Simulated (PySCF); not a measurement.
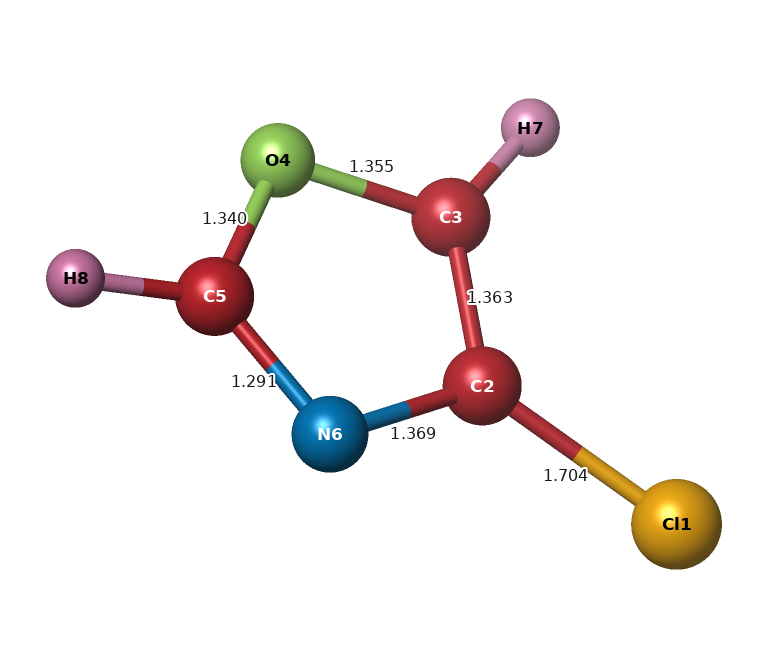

The numbers beside the sticks are distances in Å. Sticks don't show bond order. Computed geometry: PBE0-D3(BJ)/def2-SVP optimisation. No frequency run is at hand to confirm it as a minimum.

Assign a bond order to each marked bond.

Cl1–C2 single; C2–C3 aromatic; C2–N6 aromatic; C3–O4 aromatic; O4–C5 aromatic; C5–N6 aromatic.

Write the SMILES.

Clc1cocn1

Time and hardware: the PBE0-D3(BJ)/def2-SVP geometry optimisation behind this (8 atoms in its input) needed 10 s on one thread (processor not recorded).
